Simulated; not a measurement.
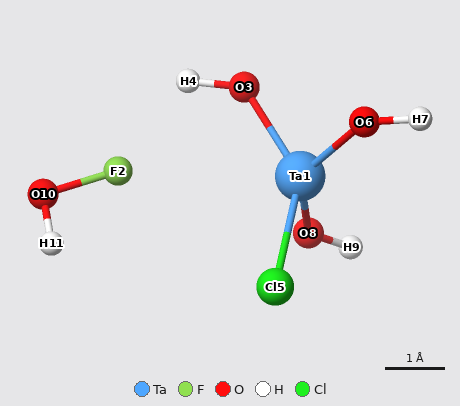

This is the input geometry for a relaxation of TaH4O4ClF (multiplicity 2). The picture is a ball-and-stick view, seen from a free direction.

The run was meant to prepare an end point of a later path (reaction) calculation, from a guessed geometry; whether the relaxed structure still is that end point isn't judged here.

These are results of UKS PBE/def2-SVP, not measurements.

Input file:
```yaml
crystal:
  periodic: [false, false, false]
  atoms:
    - { symbol: Ta, position_ang: [-0.554249, 0.063882, 0.248794] }
    - { symbol: F, position_ang: [2.513243, -0.405055, 0.667226] }
    - { symbol: O, position_ang: [0.175916, 0.049246, 2.013463] }
    - { symbol: H, position_ang: [1.065642, -0.231179, 2.306924] }
    - { symbol: Cl, position_ang: [0.246113, 0.182692, -1.969981] }
    - { symbol: O, position_ang: [-1.296251, 1.824295, 0.320274] }
    - { symbol: H, position_ang: [-2.173302, 2.205576, 0.153344] }
    - { symbol: O, position_ang: [-1.110254, -1.764337, 0.135832] }
    - { symbol: H, position_ang: [-1.962715, -2.228414, 0.099799] }
    - { symbol: O, position_ang: [3.804275, -0.734632, 0.420258] }
    - { symbol: H, position_ang: [3.811782, -0.696374, -0.566932] }
magnetization:
  spin_polarized: true
  initial_magnetization: 1
basis:
  gaussian: { orbitals: def2-SVP }
hamiltonian:
  xc: pbe
relax:
  f_tol: 0.03
  max_steps: 50
```

Run as
```bash
dft run input.yaml --threads 4 --pin off --max-ram 5120MiB --backend cpu --events-out ev --progress --plain --runs-dir out
```

What does the optimiser find from here?

O10 moves most after the best rigid fit: 2.36 Å. Largest moves by element: O 2.36 Å, F 1.54 Å, H 1.28 Å, Ta 0.89 Å, Cl 0.48 Å. Among the contacts that change: Ta1–O10 4.434 → 2.121 Å, Cl5–O10 4.384 → 2.428 Å, Ta1–H11 4.506 → 2.607 Å, F2–O10 1.355 → 2.578 Å. New bonds form, among them: Ta1–F2 (3.13 → 1.94 Å), Ta1–O10 (4.43 → 2.12 Å). Bonds break, among them: F2–O10 (1.36 → 2.58 Å). Bond angles that change, for instance: O6–Ta1–O8 140.3° → 100.4°, O3–Ta1–Cl5 137.6° → 166.9°, Cl5–Ta1–O6 96.9° → 87.6°. Among other motions, groups turn about Ta1–O8 by about 160°. Over 30 accepted moves (31 points after the start) the energy falls by 116.4 kcal/mol. Largest force component: 3.3 eV/Å at the start, 0.028 eV/Å at the end. The line search rejected the trial step at point 15 of the run, counted from 0.

Final geometry:

```xyz
11

Ta    0.2746   -0.0373    0.5431
F     1.8969    1.0044    0.7178
O     0.3701   -0.4070    2.4203
H     0.9485    0.0804    3.0354
Cl    0.7101    0.2660   -2.0436
O    -0.9631    1.4017    0.4217
H    -1.2729    1.9777   -0.2961
O    -0.8720   -1.5107    0.1616
H    -0.7873   -2.4071   -0.2013
O     1.6755   -1.2855   -0.4449
H     2.5396   -0.8169   -0.4849
```

After the run, drawn alike:

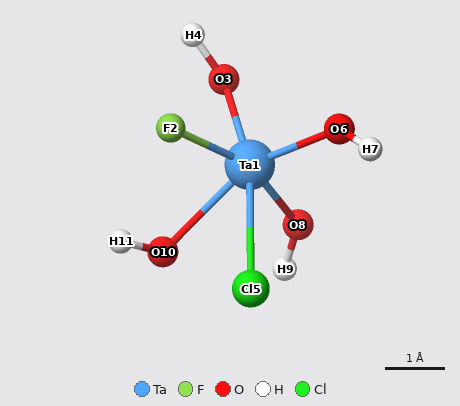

Timing: the PBE/def2-SVP relaxation behind this (11 atoms in its input) needed 3.4 min of wall time on 4 threads of Arm Neoverse V2, with a peak memory of 0.4 GiB. The host was shared, and the program was a development build.
